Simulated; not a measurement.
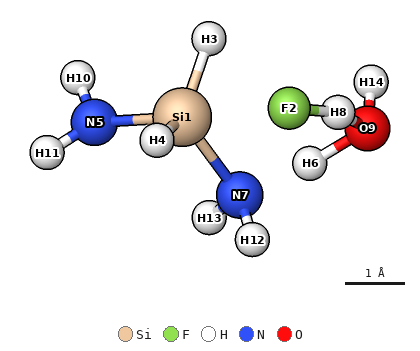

Fig. 1: The structure as given in the input (ball-and-stick view, seen at a tilt; atoms are numbered from 1 in the order of the input). Bond lengths as drawn: F–H 1.18 Å, H–N 1.01 Å, H–O 0.96 to 1.17 Å, H–Si 1.47 to 1.48 Å and N–Si 1.75 to 1.84 Å.

## Molecular dynamics, with input and output: SiN₂H₉OF (part 1 of 3)

- system: SiN₂H₉OF
- method: UKS BHLYP-D4/def2-SVP

It belongs to a series of runs on one base structure; here: dynamics from the highest image of the converged band. Figures and captions count atoms from 1; the log counts them from 0 in places.

Output
```
Engine: dft, aarch64-unknown-linux-gnu
Functional definition: BHLYP
  parameter a = 0.5
  exchange = (1 - a)*b88_x + a*exact_x
  correlation = lyp_c
1269 factors; integrals over basis functions are off by at most 4.7e-4 eV
mean field evaluation 1: about -15748.8377 eV, gradient 4.8e1 eV
mean field evaluation 2: about -15749.2072 eV, gradient 4.6e1 eV
mean field evaluation 4: about -15757.0073 eV, gradient 1.3e0 eV
mean field evaluation 8: about -15757.0483 eV, gradient 4.0e-2 eV
mean field evaluation 16: about -15757.0483 eV, gradient 2.0e-5 eV
mean field -15757.04830043 eV, -579.0608445300 hartree, gradient 2.0e-5 eV, S^2 0.000000; 0 other end points of the search recorded, 0 dependent functions left out
the calculation of the forces begins
reference -15757.04847683 eV, -579.0608510126 hartree; 27, 27 occupied and 92, 92 virtual orbitals, 1269 factors
md step     0: t =     0.00 fs  T =   300.0 K  F+E_penalty+E_count = -15757.33493526 eV  E_kin = 0.465336 eV  conserved = -15756.86959926 eV  (29 SCF iters)
these checks for a lower state are left out or cut short: starts, cluster_reference, orbital_swaps, neighbouring_geometries, increment
1269 factors; integrals over basis functions are off by at most 4.8e-4 eV
mean field -15757.03780875 eV, -579.0604589676 hartree, gradient 2.1e-5 eV, S^2 0.000000; 0 other end points of the search recorded, 0 dependent functions left out
the calculation of the forces begins
reference -15757.03798523 eV, -579.0604654534 hartree; 27, 27 occupied and 92, 92 virtual orbitals, 1269 factors
md step     1: t =     0.50 fs  T =   293.3 K  F+E_penalty+E_count = -15757.32416028 eV  E_kin = 0.454892 eV  conserved = -15756.86926856 eV  (32 SCF iters)
[... from here on the SCF iterations and repeated set-up lines of each step are left out, up to the last step ...]
md step     2: t =     1.00 fs  T =   275.6 K  F+E_penalty+E_count = -15757.29617600 eV  E_kin = 0.427494 eV  conserved = -15756.86868184 eV  (26 SCF iters)
md step     3: t =     1.50 fs  T =   252.6 K  F+E_penalty+E_count = -15757.25985232 eV  E_kin = 0.391768 eV  conserved = -15756.86808460 eV  (26 SCF iters)
md step     4: t =     2.00 fs  T =   230.0 K  F+E_penalty+E_count = -15757.22445387 eV  E_kin = 0.356798 eV  conserved = -15756.86765603 eV  (26 SCF iters)
md step     5: t =     2.50 fs  T =   212.2 K  F+E_penalty+E_count = -15757.19671394 eV  E_kin = 0.329221 eV  conserved = -15756.86749318 eV  (26 SCF iters)
md step     6: t =     3.00 fs  T =   200.9 K  F+E_penalty+E_count = -15757.17920179 eV  E_kin = 0.311583 eV  conserved = -15756.86761893 eV  (27 SCF iters)
md step     7: t =     3.50 fs  T =   194.7 K  F+E_penalty+E_count = -15757.16992735 eV  E_kin = 0.301938 eV  conserved = -15756.86798936 eV  (27 SCF iters)
md step     8: t =     4.00 fs  T =   189.9 K  F+E_penalty+E_count = -15757.16310660 eV  E_kin = 0.294620 eV  conserved = -15756.86848654 eV  (27 SCF iters)
md step     9: t =     4.50 fs  T =   182.0 K  F+E_penalty+E_count = -15757.15114667 eV  E_kin = 0.282235 eV  conserved = -15756.86891210 eV  (27 SCF iters)
md step    10: t =     5.00 fs  T =   166.9 K  F+E_penalty+E_count = -15757.12785083 eV  E_kin = 0.258833 eV  conserved = -15756.86901794 eV  (28 SCF iters)
md step    11: t =     5.50 fs  T =   144.1 K  F+E_penalty+E_count = -15757.09220711 eV  E_kin = 0.223577 eV  conserved = -15756.86863003 eV  (27 SCF iters)
md step    12: t =     6.00 fs  T =   117.9 K  F+E_penalty+E_count = -15757.05077800 eV  E_kin = 0.182931 eV  conserved = -15756.86784732 eV  (26 SCF iters)
md step    13: t =     6.50 fs  T =    95.9 K  F+E_penalty+E_count = -15757.01584599 eV  E_kin = 0.148727 eV  conserved = -15756.86711942 eV  (27 SCF iters)
md step    14: t =     7.00 fs  T =    84.8 K  F+E_penalty+E_count = -15756.99852231 eV  E_kin = 0.131555 eV  conserved = -15756.86696748 eV  (27 SCF iters)
md step    15: t =     7.50 fs  T =    86.1 K  F+E_penalty+E_count = -15757.00110467 eV  E_kin = 0.133599 eV  conserved = -15756.86750555 eV  (28 SCF iters)
md step    16: t =     8.00 fs  T =    94.8 K  F+E_penalty+E_count = -15757.01543598 eV  E_kin = 0.147114 eV  conserved = -15756.86832190 eV  (26 SCF iters)
md step    17: t =     8.50 fs  T =   103.2 K  F+E_penalty+E_count = -15757.02889883 eV  E_kin = 0.160021 eV  conserved = -15756.86887826 eV  (26 SCF iters)
md step    18: t =     9.00 fs  T =   105.4 K  F+E_penalty+E_count = -15757.03247569 eV  E_kin = 0.163548 eV  conserved = -15756.86892770 eV  (26 SCF iters)
md step    19: t =     9.50 fs  T =   100.7 K  F+E_penalty+E_count = -15757.02477229 eV  E_kin = 0.156206 eV  conserved = -15756.86856628 eV  (26 SCF iters)
md step    20: t =    10.00 fs  T =    92.1 K  F+E_penalty+E_count = -15757.01089191 eV  E_kin = 0.142848 eV  conserved = -15756.86804410 eV  (26 SCF iters)
md step    21: t =    10.50 fs  T =    84.5 K  F+E_penalty+E_count = -15756.99872954 eV  E_kin = 0.131139 eV  conserved = -15756.86759096 eV  (29 SCF iters)
md step    22: t =    11.00 fs  T =    82.5 K  F+E_penalty+E_count = -15756.99534582 eV  E_kin = 0.127999 eV  conserved = -15756.86734715 eV  (26 SCF iters)
md step    23: t =    11.50 fs  T =    88.5 K  F+E_penalty+E_count = -15757.00462756 eV  E_kin = 0.137260 eV  conserved = -15756.86736708 eV  (26 SCF iters)
md step    24: t =    12.00 fs  T =   102.3 K  F+E_penalty+E_count = -15757.02632072 eV  E_kin = 0.158679 eV  conserved = -15756.86764157 eV  (26 SCF iters)
md step    25: t =    12.50 fs  T =   121.2 K  F+E_penalty+E_count = -15757.05616078 eV  E_kin = 0.188053 eV  conserved = -15756.86810754 eV  (27 SCF iters)
md step    26: t =    13.00 fs  T =   140.7 K  F+E_penalty+E_count = -15757.08695504 eV  E_kin = 0.218317 eV  conserved = -15756.86863805 eV  (33 SCF iters)
md step    27: t =    13.50 fs  T =   155.8 K  F+E_penalty+E_count = -15757.11071522 eV  E_kin = 0.241682 eV  conserved = -15756.86903292 eV  (32 SCF iters)
md step    28: t =    14.00 fs  T =   163.0 K  F+E_penalty+E_count = -15757.12186265 eV  E_kin = 0.252804 eV  conserved = -15756.86905904 eV  (32 SCF iters)
md step    29: t =    14.50 fs  T =   162.5 K  F+E_penalty+E_count = -15757.12071448 eV  E_kin = 0.252120 eV  conserved = -15756.86859442 eV  (33 SCF iters)
md step    30: t =    15.00 fs  T =   159.4 K  F+E_penalty+E_count = -15757.11503083 eV  E_kin = 0.247212 eV  conserved = -15756.86781850 eV  (32 SCF iters)
md step    31: t =    15.50 fs  T =   161.0 K  F+E_penalty+E_count = -15757.11698219 eV  E_kin = 0.249760 eV  conserved = -15756.86722240 eV  (32 SCF iters)
md step    32: t =    16.00 fs  T =   173.1 K  F+E_penalty+E_count = -15757.13573199 eV  E_kin = 0.268469 eV  conserved = -15756.86726259 eV  (33 SCF iters)
md step    33: t =    16.50 fs  T =   195.2 K  F+E_penalty+E_count = -15757.17077854 eV  E_kin = 0.302844 eV  conserved = -15756.86793424 eV  (32 SCF iters)
md step    34: t =    17.00 fs  T =   221.3 K  F+E_penalty+E_count = -15757.21203083 eV  E_kin = 0.343248 eV  conserved = -15756.86878264 eV  (33 SCF iters)
md step    35: t =    17.50 fs  T =   243.1 K  F+E_penalty+E_count = -15757.24647158 eV  E_kin = 0.377143 eV  conserved = -15756.86932863 eV  (32 SCF iters)
md step    36: t =    18.00 fs  T =   255.3 K  F+E_penalty+E_count = -15757.26543293 eV  E_kin = 0.396044 eV  conserved = -15756.86938884 eV  (31 SCF iters)
md step    37: t =    18.50 fs  T =   257.0 K  F+E_penalty+E_count = -15757.26769191 eV  E_kin = 0.398640 eV  conserved = -15756.86905175 eV  (31 SCF iters)
md step    38: t =    19.00 fs  T =   251.3 K  F+E_penalty+E_count = -15757.25838086 eV  E_kin = 0.389873 eV  conserved = -15756.86850798 eV  (31 SCF iters)
md step    39: t =    19.50 fs  T =   243.8 K  F+E_penalty+E_count = -15757.24605964 eV  E_kin = 0.378110 eV  conserved = -15756.86794927 eV  (32 SCF iters)
md step    40: t =    20.00 fs  T =   239.8 K  F+E_penalty+E_count = -15757.23958284 eV  E_kin = 0.372032 eV  conserved = -15756.86755100 eV  (29 SCF iters)
md step    41: t =    20.50 fs  T =   243.5 K  F+E_penalty+E_count = -15757.24523041 eV  E_kin = 0.377773 eV  conserved = -15756.86745779 eV  (26 SCF iters)
md step    42: t =    21.00 fs  T =   255.8 K  F+E_penalty+E_count = -15757.26444196 eV  E_kin = 0.396711 eV  conserved = -15756.86773104 eV  (26 SCF iters)
md step    43: t =    21.50 fs  T =   273.8 K  F+E_penalty+E_count = -15757.29293567 eV  E_kin = 0.424638 eV  conserved = -15756.86829742 eV  (26 SCF iters)
md step    44: t =    22.00 fs  T =   292.0 K  F+E_penalty+E_count = -15757.32192846 eV  E_kin = 0.452977 eV  conserved = -15756.86895139 eV  (26 SCF iters)
md step    45: t =    22.50 fs  T =   304.3 K  F+E_penalty+E_count = -15757.34139940 eV  E_kin = 0.471987 eV  conserved = -15756.86941288 eV  (32 SCF iters)
md step    46: t =    23.00 fs  T =   306.3 K  F+E_penalty+E_count = -15757.34447456 eV  E_kin = 0.475049 eV  conserved = -15756.86942520 eV  (31 SCF iters)
md step    47: t =    23.50 fs  T =   298.1 K  F+E_penalty+E_count = -15757.33130679 eV  E_kin = 0.462403 eV  conserved = -15756.86890406 eV  (31 SCF iters, 3 dispersion substeps)
md step    48: t =    24.00 fs  T =   285.0 K  F+E_penalty+E_count = -15757.31013724 eV  E_kin = 0.442056 eV  conserved = -15756.86808139 eV  (31 SCF iters, 3 dispersion substeps)
md step    49: t =    24.50 fs  T =   274.7 K  F+E_penalty+E_count = -15757.29357219 eV  E_kin = 0.426122 eV  conserved = -15756.86745037 eV  (27 SCF iters, 3 dispersion substeps)
md step    50: t =    25.00 fs  T =   273.2 K  F+E_penalty+E_count = -15757.29117935 eV  E_kin = 0.423773 eV  conserved = -15756.86740677 eV  (26 SCF iters, 3 dispersion substeps)
md step    51: t =    25.50 fs  T =   281.0 K  F+E_penalty+E_count = -15757.30368765 eV  E_kin = 0.435795 eV  conserved = -15756.86789282 eV  (27 SCF iters, 3 dispersion substeps)
md step    52: t =    26.00 fs  T =   293.5 K  F+E_penalty+E_count = -15757.32375940 eV  E_kin = 0.455277 eV  conserved = -15756.86848279 eV  (26 SCF iters, 3 dispersion substeps)
md step    53: t =    26.50 fs  T =   305.2 K  F+E_penalty+E_count = -15757.34218195 eV  E_kin = 0.473390 eV  conserved = -15756.86879160 eV  (26 SCF iters, 3 dispersion substeps)
md step    54: t =    27.00 fs  T =   312.7 K  F+E_penalty+E_count = -15757.35372445 eV  E_kin = 0.484997 eV  conserved = -15756.86872785 eV  (26 SCF iters, 3 dispersion substeps)
md step    55: t =    27.50 fs  T =   316.2 K  F+E_penalty+E_count = -15757.35882444 eV  E_kin = 0.490394 eV  conserved = -15756.86843034 eV  (26 SCF iters, 3 dispersion substeps)
md step    56: t =    28.00 fs  T =   318.2 K  F+E_penalty+E_count = -15757.36172196 eV  E_kin = 0.493627 eV  conserved = -15756.86809471 eV  (27 SCF iters, 3 dispersion substeps)
md step    57: t =    28.50 fs  T =   322.1 K  F+E_penalty+E_count = -15757.36750631 eV  E_kin = 0.499636 eV  conserved = -15756.86787041 eV  (27 SCF iters, 3 dispersion substeps)
md step    58: t =    29.00 fs  T =   330.0 K  F+E_penalty+E_count = -15757.37971717 eV  E_kin = 0.511872 eV  conserved = -15756.86784483 eV  (31 SCF iters, 3 dispersion substeps)
md step    59: t =    29.50 fs  T =   342.2 K  F+E_penalty+E_count = -15757.39889856 eV  E_kin = 0.530847 eV  conserved = -15756.86805202 eV  (31 SCF iters, 3 dispersion substeps)
md step    60: t =    30.00 fs  T =   356.9 K  F+E_penalty+E_count = -15757.42205488 eV  E_kin = 0.553589 eV  conserved = -15756.86846632 eV  (31 SCF iters, 3 dispersion substeps)
md step    61: t =    30.50 fs  T =   370.2 K  F+E_penalty+E_count = -15757.44313170 eV  E_kin = 0.574157 eV  conserved = -15756.86897459 eV  (29 SCF iters, 3 dispersion substeps)
md step    62: t =    31.00 fs  T =   377.5 K  F+E_penalty+E_count = -15757.45487066 eV  E_kin = 0.585504 eV  conserved = -15756.86936665 eV  (32 SCF iters, 3 dispersion substeps)
md step    63: t =    31.50 fs  T =   375.6 K  F+E_penalty+E_count = -15757.45207209 eV  E_kin = 0.582674 eV  conserved = -15756.86939766 eV  (32 SCF iters, 3 dispersion substeps)
md step    64: t =    32.00 fs  T =   365.1 K  F+E_penalty+E_count = -15757.43520449 eV  E_kin = 0.566258 eV  conserved = -15756.86894657 eV  (31 SCF iters, 3 dispersion substeps)
md step    65: t =    32.50 fs  T =   350.6 K  F+E_penalty+E_count = -15757.41197270 eV  E_kin = 0.543791 eV  conserved = -15756.86818207 eV  (27 SCF iters, 3 dispersion substeps)
md step    66: t =    33.00 fs  T =   339.7 K  F+E_penalty+E_count = -15757.39451754 eV  E_kin = 0.526967 eV  conserved = -15756.86755011 eV  (26 SCF iters, 3 dispersion substeps)
md step    67: t =    33.50 fs  T =   338.6 K  F+E_penalty+E_count = -15757.39263152 eV  E_kin = 0.525141 eV  conserved = -15756.86749029 eV  (26 SCF iters, 3 dispersion substeps)
md step    68: t =    34.00 fs  T =   347.6 K  F+E_penalty+E_count = -15757.40724508 eV  E_kin = 0.539173 eV  conserved = -15756.86807175 eV  (26 SCF iters, 3 dispersion substeps)
md step    69: t =    34.50 fs  T =   361.4 K  F+E_penalty+E_count = -15757.42943040 eV  E_kin = 0.560518 eV  conserved = -15756.86891212 eV  (31 SCF iters, 3 dispersion substeps)
md step    70: t =    35.00 fs  T =   371.7 K  F+E_penalty+E_count = -15757.44605605 eV  E_kin = 0.576563 eV  conserved = -15756.86949302 eV  (31 SCF iters, 3 dispersion substeps)
md step    71: t =    35.50 fs  T =   372.7 K  F+E_penalty+E_count = -15757.44758805 eV  E_kin = 0.578044 eV  conserved = -15756.86954407 eV  (31 SCF iters, 3 dispersion substeps)
md step    72: t =    36.00 fs  T =   363.2 K  F+E_penalty+E_count = -15757.43244584 eV  E_kin = 0.563311 eV  conserved = -15756.86913517 eV  (31 SCF iters, 3 dispersion substeps)
md step    73: t =    36.50 fs  T =   346.7 K  F+E_penalty+E_count = -15757.40630598 eV  E_kin = 0.537799 eV  conserved = -15756.86850714 eV  (31 SCF iters, 3 dispersion substeps)
md step    74: t =    37.00 fs  T =   329.2 K  F+E_penalty+E_count = -15757.37859529 eV  E_kin = 0.510706 eV  conserved = -15756.86788933 eV  (26 SCF iters, 3 dispersion substeps)
md step    75: t =    37.50 fs  T =   316.8 K  F+E_penalty+E_count = -15757.35888817 eV  E_kin = 0.491456 eV  conserved = -15756.86743243 eV  (26 SCF iters, 3 dispersion substeps)
md step    76: t =    38.00 fs  T =   314.1 K  F+E_penalty+E_count = -15757.35438035 eV  E_kin = 0.487157 eV  conserved = -15756.86722324 eV  (26 SCF iters, 3 dispersion substeps)
md step    77: t =    38.50 fs  T =   323.0 K  F+E_penalty+E_count = -15757.36835104 eV  E_kin = 0.501033 eV  conserved = -15756.86731779 eV  (26 SCF iters, 3 dispersion substeps)
md step    78: t =    39.00 fs  T =   342.7 K  F+E_penalty+E_count = -15757.39924611 eV  E_kin = 0.531508 eV  conserved = -15756.86773858 eV  (26 SCF iters, 3 dispersion substeps)
md step    79: t =    39.50 fs  T =   368.8 K  F+E_penalty+E_count = -15757.44042165 eV  E_kin = 0.571982 eV  conserved = -15756.86843969 eV  (31 SCF iters, 3 dispersion substeps)
md step    80: t =    40.00 fs  T =   394.4 K  F+E_penalty+E_count = -15757.48107188 eV  E_kin = 0.611820 eV  conserved = -15756.86925178 eV  (31 SCF iters, 3 dispersion substeps)
md step    81: t =    40.50 fs  T =   412.1 K  F+E_penalty+E_count = -15757.50908545 eV  E_kin = 0.639225 eV  conserved = -15756.86986015 eV  (31 SCF iters, 3 dispersion substeps)
md step    82: t =    41.00 fs  T =   416.5 K  F+E_penalty+E_count = -15757.51599910 eV  E_kin = 0.646108 eV  conserved = -15756.86989149 eV  (28 SCF iters, 3 dispersion substeps)
md step    83: t =    41.50 fs  T =   408.3 K  F+E_penalty+E_count = -15757.50246973 eV  E_kin = 0.633293 eV  conserved = -15756.86917667 eV  (31 SCF iters, 3 dispersion substeps)
md step    84: t =    42.00 fs  T =   394.7 K  F+E_penalty+E_count = -15757.48031825 eV  E_kin = 0.612277 eV  conserved = -15756.86804080 eV  (31 SCF iters, 3 dispersion substeps)
md step    85: t =    42.50 fs  T =   386.8 K  F+E_penalty+E_count = -15757.46718026 eV  E_kin = 0.599933 eV  conserved = -15756.86724725 eV  (26 SCF iters, 3 dispersion substeps)
md step    86: t =    43.00 fs  T =   391.8 K  F+E_penalty+E_count = -15757.47510900 eV  E_kin = 0.607711 eV  conserved = -15756.86739831 eV  (26 SCF iters, 3 dispersion substeps)
md step    87: t =    43.50 fs  T =   408.4 K  F+E_penalty+E_count = -15757.50184833 eV  E_kin = 0.633500 eV  conserved = -15756.86834806 eV  (26 SCF iters, 3 dispersion substeps)
md step    88: t =    44.00 fs  T =   427.8 K  F+E_penalty+E_count = -15757.53294401 eV  E_kin = 0.663583 eV  conserved = -15756.86936136 eV  (31 SCF iters, 3 dispersion substeps)
md step    89: t =    44.50 fs  T =   440.1 K  F+E_penalty+E_count = -15757.55248455 eV  E_kin = 0.682674 eV  conserved = -15756.86981008 eV  (31 SCF iters, 3 dispersion substeps)
md step    90: t =    45.00 fs  T =   440.4 K  F+E_penalty+E_count = -15757.55267376 eV  E_kin = 0.683092 eV  conserved = -15756.86958176 eV  (31 SCF iters, 3 dispersion substeps)
md step    91: t =    45.50 fs  T =   430.1 K  F+E_penalty+E_count = -15757.53605875 eV  E_kin = 0.667118 eV  conserved = -15756.86894056 eV  (31 SCF iters, 3 dispersion substeps)
md step    92: t =    46.00 fs  T =   415.0 K  F+E_penalty+E_count = -15757.51192112 eV  E_kin = 0.643703 eV  conserved = -15756.86821821 eV  (31 SCF iters, 3 dispersion substeps)
md step    93: t =    46.50 fs  T =   402.0 K  F+E_penalty+E_count = -15757.49123263 eV  E_kin = 0.623585 eV  conserved = -15756.86764743 eV  (26 SCF iters, 3 dispersion substeps)
md step    94: t =    47.00 fs  T =   396.8 K  F+E_penalty+E_count = -15757.48285051 eV  E_kin = 0.615496 eV  conserved = -15756.86735429 eV  (26 SCF iters, 3 dispersion substeps)
md step    95: t =    47.50 fs  T =   402.2 K  F+E_penalty+E_count = -15757.49133229 eV  E_kin = 0.623934 eV  conserved = -15756.86739816 eV  (26 SCF iters, 3 dispersion substeps)
md step    96: t =    48.00 fs  T =   417.8 K  F+E_penalty+E_count = -15757.51589809 eV  E_kin = 0.648109 eV  conserved = -15756.86778893 eV  (26 SCF iters, 3 dispersion substeps)
md step    97: t =    48.50 fs  T =   439.6 K  F+E_penalty+E_count = -15757.55032937 eV  E_kin = 0.681866 eV  conserved = -15756.86846383 eV  (27 SCF iters, 3 dispersion substeps)
md step    98: t =    49.00 fs  T =   460.9 K  F+E_penalty+E_count = -15757.58413478 eV  E_kin = 0.714889 eV  conserved = -15756.86924568 eV  (31 SCF iters, 3 dispersion substeps)
md step    99: t =    49.50 fs  T =   474.3 K  F+E_penalty+E_count = -15757.60551960 eV  E_kin = 0.735687 eV  conserved = -15756.86983281 eV  (31 SCF iters, 3 dispersion substeps)
md step   100: t =    50.00 fs  T =   474.7 K  F+E_penalty+E_count = -15757.60614304 eV  E_kin = 0.736255 eV  conserved = -15756.86988799 eV  (31 SCF iters, 3 dispersion substeps)
md step   101: t =    50.50 fs  T =   462.2 K  F+E_penalty+E_count = -15757.58612222 eV  E_kin = 0.716862 eV  conserved = -15756.86926070 eV  (31 SCF iters, 3 dispersion substeps)
md step   102: t =    51.00 fs  T =   443.3 K  F+E_penalty+E_count = -15757.55590240 eV  E_kin = 0.687679 eV  conserved = -15756.86822383 eV  (29 SCF iters, 3 dispersion substeps)
md step   103: t =    51.50 fs  T =   428.3 K  F+E_penalty+E_count = -15757.53172685 eV  E_kin = 0.664290 eV  conserved = -15756.86743656 eV  (27 SCF iters, 3 dispersion substeps)
md step   104: t =    52.00 fs  T =   424.3 K  F+E_penalty+E_count = -15757.52568245 eV  E_kin = 0.658215 eV  conserved = -15756.86746762 eV  (26 SCF iters, 3 dispersion substeps)
md step   105: t =    52.50 fs  T =   431.4 K  F+E_penalty+E_count = -15757.53737458 eV  E_kin = 0.669107 eV  conserved = -15756.86826787 eV  (26 SCF iters, 3 dispersion substeps)
md step   106: t =    53.00 fs  T =   441.9 K  F+E_penalty+E_count = -15757.55466501 eV  E_kin = 0.685451 eV  conserved = -15756.86921395 eV  (31 SCF iters, 3 dispersion substeps)
md step   107: t =    53.50 fs  T =   446.8 K  F+E_penalty+E_count = -15757.56277428 eV  E_kin = 0.693074 eV  conserved = -15756.86970056 eV  (31 SCF iters, 3 dispersion substeps)
md step   108: t =    54.00 fs  T =   440.9 K  F+E_penalty+E_count = -15757.55342492 eV  E_kin = 0.683851 eV  conserved = -15756.86957436 eV  (31 SCF iters, 3 dispersion substeps)
md step   109: t =    54.50 fs  T =   424.6 K  F+E_penalty+E_count = -15757.52762207 eV  E_kin = 0.658569 eV  conserved = -15756.86905349 eV  (31 SCF iters, 3 dispersion substeps)
md step   110: t =    55.00 fs  T =   402.5 K  F+E_penalty+E_count = -15757.49277826 eV  E_kin = 0.624348 eV  conserved = -15756.86843013 eV  (31 SCF iters, 3 dispersion substeps)
md step   111: t =    55.50 fs  T =   380.6 K  F+E_penalty+E_count = -15757.45830250 eV  E_kin = 0.590395 eV  conserved = -15756.86790758 eV  (26 SCF iters, 3 dispersion substeps)
md step   112: t =    56.00 fs  T =   364.1 K  F+E_penalty+E_count = -15757.43228290 eV  E_kin = 0.564688 eV  conserved = -15756.86759493 eV  (26 SCF iters, 3 dispersion substeps)
```

Run time: the BHLYP-D4/def2-SVP dynamics run behind this (14 atoms in its input) took 10 min of wall time on 4 threads of Arm Neoverse V1, with a peak memory of 0.39 GiB. Launch command: `dft run input.yaml --threads 4 --pin off --max-ram 5120MiB --backend cpu --events-out ev --progress --plain --runs-dir out`. The host was shared, and the program was a development build.
